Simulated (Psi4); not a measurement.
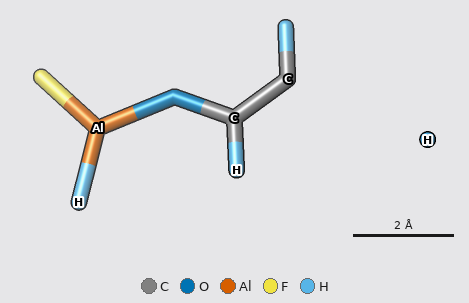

*The structure (stick view, seen at a tilt). Sticks mark near contacts.*

**Single-point calculation, with input and output: C₂H₄AlFO (part 1 of 2)**

- system: C₂H₄AlFO
- method: MP2/def2-TZVP, UHF (Psi4 1.11)

### Input file (c2h4alfo.in)
```
memory 1.6 GB

molecule geom {
  C
  C 1 R2
  O 2 R3 1 A3
  Al 3 R4 2 A4 1 D4
  F 4 R5 3 A5 2 D5
  H 1 R6 2 A6 3 D6
  H 1 R7 6 A7 2 D7
  H 2 R8 1 A8 6 D8
  H 4 R9 5 A9 3 D9

  R2 = 1.324911
  R3 = 1.346321
  A3 = 123.21145
  R4 = 1.684004
  A4 = 137.83752
  D4 = 179.98354
  R5 = 1.640149
  A5 = 116.3582
  D5 = -179.8195
  R6 = 1.082961
  A6 = 121.37221
  D6 = -0.02513
  R7 = 3.2433
  A7 = 118.95886
  D7 = 179.96858
  R8 = 1.090132
  A8 = 121.06864
  D8 = 179.97444
  R9 = 1.564853
  A9 = 120.46966
  D9 = 179.89177
  symmetry c1
}

set basis def2-TZVP
set reference uhf
set guess_mix true
set num_frozen_docc 9

set reference uhf
set stability_analysis follow
set max_attempts 5
energy('scf')
set stability_analysis none
set guess read
set guess_mix false

energy('mp2')
```

Run on 1 thread of Intel Xeon @ 2.50GHz (Skylake/Cascade Lake), 96 GiB of memory available, shared host.

Command:
```bash
psi4 c2h4alfo.in c2h4alfo.out -n 1
```

### The program's output
```
Psi4 1.11 release

   => Loading Basis Set <=

    Name: DEF2-TZVP
    Role: ORBITAL
    Keyword: BASIS

         ---------------------------------------------------------
                                   SCF
                              UHF Reference
                        1 Threads,   1525 MiB Core
         ---------------------------------------------------------

  ==> Geometry <==

    Molecular point group: c1
    Full point group: C1

    Geometry (in Angstrom), charge = 0, multiplicity = 1:

       Center              X                  Y                   Z               Mass
    ------------   -----------------  -----------------  -----------------  -----------------
         C           -0.001048807737     1.305743325832    -2.550647161085    12.000000000000
         C           -0.001048807737     1.305743325832    -1.225736161085    12.000000000000
         O           -0.001048807737     0.179337302435    -0.488315178542    15.994914619570
         AL          -0.000724075713    -0.245889978543     1.141117583519    26.981538530000
         F            0.003733198026    -1.851768183916     1.474620303776    18.998403162730
         H           -0.000643261347     0.381107630247    -3.114431866006     1.007825032230
         H           -0.000728641493     4.123847082907    -4.156039948490     1.007825032230
         H           -0.001041800005     2.239495534181    -0.663157641430     1.007825032230
         H           -0.006954141998     0.805276687725     2.300330565507     1.007825032230

  Running in c1 symmetry.

  Rotational constants: A =      0.63077  B =      0.05372  C =      0.04950 [cm^-1]
  Rotational constants: A =  18909.90652  B =   1610.52161  C =   1484.12256 [MHz]
  Nuclear repulsion =  197.680833863902819

  Charge       = 0
  Multiplicity = 1
  Electrons    = 46
  Nalpha       = 23
  Nbeta        = 23

  ==> Algorithm <==

  SCF Algorithm Type is DF.
  DIIS enabled.
  MOM disabled.
  Fractional occupation disabled.
  Guess Type is SAD.
  Energy threshold   = 1.00e-06
  Density threshold  = 1.00e-06
  Integral threshold = 1.00e-12

  ==> Primary Basis <==

  Basis Set: DEF2-TZVP
    Blend: DEF2-TZVP
    Number of shells: 73
    Number of basis functions: 185
    Number of Cartesian functions: 210
    Spherical Harmonics?: true
    Max angular momentum: 3

   => Loading Basis Set <=

    Name: (DEF2-TZVP AUX)
    Role: JKFIT
    Keyword: DF_BASIS_SCF

  ==> Integral Setup <==

  DFHelper Memory: AOs need 0.124 GiB; user supplied 1.118 GiB.
  SCF_SUBTYPE=INCORE selected. In-core MEM_DF algorithm will be used.
  Using in-core AOs.

  ==> MemDFJK: Density-Fitted J/K Matrices <==

    J tasked:                   Yes
    K tasked:                   Yes
    wK tasked:                   No
    Memory [MiB]:              1144
    Algorithm:                 Core
    Schwarz Cutoff:           1E-12
    Mask sparsity (%):      10.2673
    Fitting Condition:        1E-10

   => Auxiliary Basis Set <=

  Basis Set: (DEF2-TZVP AUX)
    Blend: DEF2-UNIVERSAL-JKFIT
    Number of shells: 162
    Number of basis functions: 504
    Number of Cartesian functions: 599
    Spherical Harmonics?: true
    Max angular momentum: 4

  Minimum eigenvalue in the overlap matrix is 1.7988802757E-04.
  Reciprocal condition number of the overlap matrix is 2.5453022554E-05.
    Using symmetric orthogonalization.

  ==> Pre-Iterations <==

  SCF Guess: Superposition of Atomic Densities via on-the-fly atomic UHF (no occupation information).

   -------------------------
    Irrep   Nso     Nmo
   -------------------------
     A        185     185
   -------------------------
    Total     185     185
   -------------------------

  ==> Iterations <==

                           Total Energy        Delta E     RMS |[F,P]|

   @DF-UHF iter SAD:  -492.66708527327876   -4.92667e+02   0.00000e+00
  Mixing beta HOMO/LUMO orbitals (23,24)
   @DF-UHF iter   1:  -493.78178895585370   -1.11470e+00   3.93605e-03 DIIS/ADIIS
   @DF-UHF iter   2:  -493.65549935565292    1.26290e-01   4.53099e-03 DIIS/ADIIS
   @DF-UHF iter   3:  -493.63049420692352    2.50051e-02   4.58301e-03 DIIS/ADIIS
   @DF-UHF iter   4:  -494.17653304938864   -5.46039e-01   7.19009e-04 DIIS/ADIIS
   @DF-UHF iter   5:  -494.19108538918840   -1.45523e-02   3.22114e-04 DIIS/ADIIS
   @DF-UHF iter   6:  -494.19509632259104   -4.01093e-03   2.08374e-04 DIIS/ADIIS
   @DF-UHF iter   7:  -494.19785347962829   -2.75716e-03   6.31007e-05 DIIS
   @DF-UHF iter   8:  -494.19831996079847   -4.66481e-04   4.37887e-05 DIIS
   @DF-UHF iter   9:  -494.19852129114940   -2.01330e-04   3.09139e-05 DIIS
   @DF-UHF iter  10:  -494.19878836950181   -2.67078e-04   2.06599e-05 DIIS
   @DF-UHF iter  11:  -494.19893260026356   -1.44231e-04   2.23550e-05 DIIS
   @DF-UHF iter  12:  -494.19893410070932   -1.50045e-06   2.25644e-05 DIIS
   @DF-UHF iter  13:  -494.19898281769548   -4.87170e-05   9.35290e-06 DIIS
   @DF-UHF iter  14:  -494.19901200037236   -2.91827e-05   4.38899e-06 DIIS
   @DF-UHF iter  15:  -494.19901878227950   -6.78191e-06   1.20284e-06 DIIS
   @DF-UHF iter  16:  -494.19901903403979   -2.51760e-07   6.02506e-07 DIIS
  Energy and wave function converged.

    Negative totally symmetric eigenvalue detected: -0.281108
    Wavefunction unstable!
    Lowest UHF->UHF stability eigenvalues:
       A -0.281108

    Rotating orbitals by 0.5 * pi / 2 radians along unstable eigenvector.
    Running SCF again with the rotated orbitals.
   @DF-UHF iter  17:  -494.19737478294928   -4.94197e+02   1.43599e-03 DIIS/ADIIS
   @DF-UHF iter  18:  -494.32287645460468   -1.25502e-01   6.31196e-04 DIIS/ADIIS
   @DF-UHF iter  19:  -494.33993020036809   -1.70537e-02   2.41681e-04 DIIS/ADIIS
   @DF-UHF iter  20:  -494.34362612348747   -3.69592e-03   1.23497e-04 DIIS/ADIIS
   @DF-UHF iter  21:  -494.34497776244933   -1.35164e-03   1.02785e-04 DIIS/ADIIS
   @DF-UHF iter  22:  -494.34618595004969   -1.20819e-03   9.19609e-05 DIIS
   @DF-UHF iter  23:  -494.34848768012421   -2.30173e-03   7.30425e-05 DIIS
   @DF-UHF iter  24:  -494.34997943288454   -1.49175e-03   5.75089e-05 DIIS
   @DF-UHF iter  25:  -494.35064386579450   -6.64433e-04   4.95912e-05 DIIS
   @DF-UHF iter  26:  -494.35131141319545   -6.67547e-04   3.18006e-05 DIIS
   @DF-UHF iter  27:  -494.35158189061769   -2.70477e-04   1.78875e-05 DIIS
   @DF-UHF iter  28:  -494.35165986777025   -7.79772e-05   6.22874e-06 DIIS
   @DF-UHF iter  29:  -494.35166151562225   -1.64785e-06   4.00634e-06 DIIS
   @DF-UHF iter  30:  -494.35166508727991   -3.57166e-06   1.27073e-06 DIIS
   @DF-UHF iter  31:  -494.35166529271646   -2.05437e-07   3.53997e-07 DIIS
    Wavefunction stable under totally symmetric rotations.
    Lowest totally symmetric eigenvalue: 0.086176
    Lowest UHF->UHF stability eigenvalues:
       A 0.086176

    Stability analysis over.

  ==> Post-Iterations <==

   @Spin Contamination Metric:   1.201925058E+00
   @S^2 Expected:                0.000000000E+00
   @S^2 Observed:                1.201925058E+00
   @S   Expected:                0.000000000E+00
   @S   Observed:                0.000000000E+00

    Orbital Energies [Eh]
    ---------------------

    Alpha Occupied:

       1A    -58.504881     2A    -26.260416     3A    -20.571108
       4A    -11.287680     5A    -11.253192     6A     -4.919241
       7A     -3.236098     8A     -3.234416     9A     -3.233669
      10A     -1.547119    11A     -1.375674    12A     -1.035951
      13A     -0.797603    14A     -0.719665    15A     -0.675854
      16A     -0.640052    17A     -0.631383    18A     -0.626628
      19A     -0.570734    20A     -0.519155    21A     -0.482656
      22A     -0.456880    23A     -0.389458

    Alpha Virtual:

      24A      0.062112    25A      0.064938    26A      0.095533
      27A      0.125272    28A      0.162258    29A      0.169889
      30A      0.203818    31A      0.216599    32A      0.259154
      33A      0.273346    34A      0.284652    35A      0.305254
      36A      0.312177    37A      0.318005    38A      0.344088
      39A      0.356727    40A      0.377264    41A      0.388497
      42A      0.426947    43A      0.449696    44A      0.468626
      45A      0.481304    46A      0.501673    47A      0.518332
      48A      0.529913    49A      0.565368    50A      0.598543
      51A      0.643726    52A      0.680637    53A      0.685576
      54A      0.721314    55A      0.741248    56A      0.797814
      57A      0.815167    58A      0.828906    59A      0.853019
      60A      0.872401    61A      0.874915    62A      0.900446
      63A      0.908333    64A      0.909382    65A      0.945019
      66A      0.950728    67A      0.987430    68A      1.018977
      69A      1.038118    70A      1.063795    71A      1.075459
      72A      1.105432    73A      1.133970    74A      1.145532
      75A      1.174397    76A      1.203595    77A      1.203675
      78A      1.288851    79A      1.355464    80A      1.356903
      81A      1.405998    82A      1.419499    83A      1.456387
      84A      1.548192    85A      1.623971    86A      1.716723
      87A      1.736305    88A      1.739390    89A      1.751097
      90A      1.814427    91A      1.898597    92A      1.907796
      93A      1.957530    94A      1.993616    95A      2.045478
      96A      2.072362    97A      2.113315    98A      2.117033
      99A      2.195675   100A      2.200979   101A      2.207122
     102A      2.251965   103A      2.313654   104A      2.356034
     105A      2.390792   106A      2.407726   107A      2.422308
     108A      2.473110   109A      2.538043   110A      2.578859
     111A      2.645520   112A      2.681284   113A      2.692479
     114A      2.717789   115A      2.754255   116A      2.845239
     117A      2.871612   118A      2.883045   119A      2.918596
     120A      2.968835   121A      2.976940   122A      2.981589
     123A      3.059722   124A      3.080606   125A      3.194573
     126A      3.200306   127A      3.236270   128A      3.323283
     129A      3.399403   130A      3.417359   131A      3.454878
     132A      3.556480   133A      3.558830   134A      3.606285
     135A      3.661957   136A      3.677270   137A      3.730274
     138A      3.762598   139A      3.775130   140A      3.830126
     141A      3.915273   142A      3.938669   143A      4.061060
     144A      4.157361   145A      4.222143   146A      4.393654
     147A      4.456548   148A      4.685985   149A      4.718011
     150A      4.849518   151A      4.917323   152A      5.014071
     153A      5.043210   154A      5.595578   155A      5.604837
     156A      5.831418   157A      5.920386   158A      6.295947
     159A      6.574867   160A      6.671885   161A      6.963329
     162A      7.077409   163A      7.286601   164A      7.409481
     165A      7.410267   166A      7.415885   167A      7.423059
     168A      7.424699   169A      7.424854   170A      7.430437
     171A      7.533418   172A      7.684118   173A      8.311450
     174A      8.955451   175A      9.000771   176A      9.148799
     177A      9.224381   178A      9.319080   179A      9.873414
     180A     10.195239   181A     10.476605   182A     23.007798
     183A     23.842710   184A     45.462195   185A     58.673297

    Beta Occupied:

       1A    -58.504844     2A    -26.260403     3A    -20.570528
       4A    -11.299408     5A    -11.215452     6A     -4.919168
       7A     -3.236336     8A     -3.234245     9A     -3.233498
      10A     -1.547075    11A     -1.376288    12A     -0.993840
      13A     -0.765294    14A     -0.709940    15A     -0.671222
      16A     -0.633054    17A     -0.632057    18A     -0.610355
      19A     -0.598180    20A     -0.513722    21A     -0.494982
      22A     -0.477578    23A     -0.351640

    Beta Virtual:

      24A      0.064565    25A      0.080748    26A      0.105036
      27A      0.126841    28A      0.163547    29A      0.175709
      30A      0.209548    31A      0.217313    32A      0.259295
      33A      0.273644    34A      0.286688    35A      0.302692
      36A      0.316894    37A      0.330840    38A      0.344737
      39A      0.365154    40A      0.382048    41A      0.408310
      42A      0.410027    43A      0.430235    44A      0.462095
      45A      0.484712    46A      0.497106    47A      0.499388
      48A      0.528913    49A      0.563465    50A      0.618754
      51A      0.637259    52A      0.680905    53A      0.698440
      54A      0.728785    55A      0.772756    56A      0.819571
      57A      0.821978    58A      0.840055    59A      0.852749
      60A      0.873912    61A      0.882626    62A      0.906850
      63A      0.911177    64A      0.916502    65A      0.953059
      66A      0.958645    67A      0.992559    68A      1.019423
      69A      1.039999    70A      1.065143    71A      1.086859
      72A      1.113097    73A      1.136478    74A      1.163241
      75A      1.191687    76A      1.203511    77A      1.206404
      78A      1.306136    79A      1.356820    80A      1.361602
      81A      1.410224    82A      1.427031    83A      1.483041
      84A      1.555176    85A      1.601560    86A      1.610584
      87A      1.636752    88A      1.710417    89A      1.744992
      90A      1.806544    91A      1.894119    92A      1.926956
      93A      1.961676    94A      1.997691    95A      2.046993
      96A      2.090515    97A      2.118164    98A      2.118968
      99A      2.196201   100A      2.202787   101A      2.205917
     102A      2.251760   103A      2.315778   104A      2.362383
     105A      2.389622   106A      2.414324   107A      2.422763
     108A      2.475490   109A      2.536628   110A      2.543959
     111A      2.584947   112A      2.681275   113A      2.702039
     114A      2.715678   115A      2.769173   116A      2.851252
     117A      2.880148   118A      2.892974   119A      2.931108
     120A      2.979876   121A      2.988173   122A      2.997690
     123A      3.060686   124A      3.076519   125A      3.212311
     126A      3.232438   127A      3.249710   128A      3.344443
     129A      3.407281   130A      3.443407   131A      3.493914
     132A      3.565890   133A      3.573497   134A      3.620680
     135A      3.674502   136A      3.675923   137A      3.746480
     138A      3.766680   139A      3.787855   140A      3.829889
     141A      3.919365   142A      3.943058   143A      4.067347
     144A      4.158130   145A      4.244662   146A      4.401341
     147A      4.456940   148A      4.693914   149A      4.732380
     150A      4.863400   151A      4.925088   152A      5.021035
     153A      5.047142   154A      5.593866   155A      5.603212
     156A      5.831246   157A      5.920528   158A      6.295048
     159A      6.577434   160A      6.673465   161A      6.960164
     162A      7.074577   163A      7.285111   164A      7.409638
     165A      7.410269   166A      7.415973   167A      7.423053
     168A      7.424714   169A      7.424834   170A      7.430495
     171A      7.535760   172A      7.686801   173A      8.311594
     174A      8.955441   175A      9.000762   176A      9.148792
     177A      9.224449   178A      9.319122   179A      9.873264
     180A     10.195344   181A     10.476702   182A     23.031189
     183A     23.841040   184A     45.462723   185A     58.673304

    Final Occupation by Irrep:
              A
    DOCC [    23 ]
    SOCC [     0 ]
    NA   [    23 ]
    NB   [    23 ]

  @DF-UHF Final Energy:  -494.35166529271646

   => Energetics <=

    Nuclear Repulsion Energy =            197.6808338639028193
    One-Electron Energy =               -1078.2463103058926208
    Two-Electron Energy =                 386.2138111492733969
    Total Energy =                       -494.3516652927164614

  UHF NO Occupations:
  HONO-2 :   21  A 1.9976805
  HONO-1 :   22  A 1.8938203
  HONO-0 :   23  A 1.0928176
  LUNO+0 :   24  A 0.9071824
  LUNO+1 :   25  A 0.1061797
  LUNO+2 :   26  A 0.0023195
  LUNO+3 :   27  A 0.0013569

Computation Completed

Properties will be evaluated at   0.000000,   0.000000,   0.000000 [a0]

Properties computed using the SCF density matrix

 Multipole Moments:

 ------------------------------------------------------------------------------------
     Multipole            Electronic (a.u.)      Nuclear  (a.u.)        Total (a.u.)
 ------------------------------------------------------------------------------------

 L = 1.  Multiply by 2.5417464519 to convert [e a0] to [Debye]
 Dipole X            :          0.0121213           -0.0116373            0.0004839
 Dipole Y            :         -8.5240245            9.0534169            0.5293924
 Dipole Z            :          8.0427517           -7.7327762            0.3099755
 Magnitude           :                                                    0.6134667
```

The Psi4 run behind this (9 atoms in its input) took 19 s of wall time on one thread of Intel Xeon Platinum 8259CL (Skylake/Cascade Lake). The machine was shared, so the time is rough.
